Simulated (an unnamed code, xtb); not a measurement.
**Ligand exchange: C2H7NSi + C3H8O → C2H6OSi + C3H9N**

Species: C2H7NSi `C=C[SiH2]N`, singlet; C3H8O (1-propanol) `CCCO`, singlet; C2H6OSi `C=C[SiH2]O`, singlet; C3H9N (propylamine) `CCCN`, singlet. The partners trade NH2 for OH: Si–NH2 and C–OH bonds give way to Si–OH and C–NH2.

Shapes, held fixed at every level: PBE0-D4/def2-TZVP. Flexible molecules stand in one conformer, not always the lowest. Programs: unnamed code, xtb 6.7.1. Electronic energies: no zero-point or thermal term.

```tsv
level	kind	ΔE (kJ/mol)	less CCSD(T)/CBS estimate
GFN0-xTB	semi-empirical	-40.0	+12.5
HF/def2-TZVPP	Hartree–Fock	-50.6	+1.9
PBE-D4/def2-TZVPP	GGA	-48.3	+4.2
r2SCAN-D4/def2-TZVPP	meta-GGA	-50.9	+1.6
B3LYP-D4/def2-TZVPP	global hybrid	-50.2	+2.3
PBE0-D4/def2-TZVPP	global hybrid	-49.0	+3.5
wB97X-V/def2-TZVPP	range-separated hybrid	-49.9	+2.6
B2PLYP/def2-TZVPP	double hybrid	-51.7	+0.8
CCSD(T)/CBS estimate	coupled cluster or CI	-52.5	0.0
```

The highest level, CCSD(T)/CBS estimate, gives ΔE = -52.5 kJ/mol; the levels span -52.5 to -40.0. The column of differences is taken from that level and isn't an error. No measured value is set beside it here. The CBS estimate extrapolates MP2 from def2-TZVPP and def2-QZVPP and adds CCSD(T) − MP2 in the triple-zeta set, cores frozen.

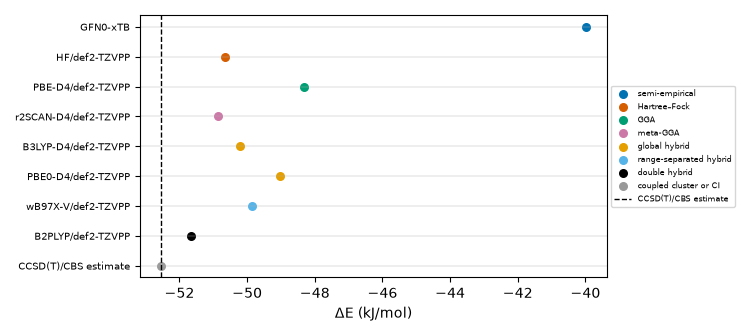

The values of the table, level by level.
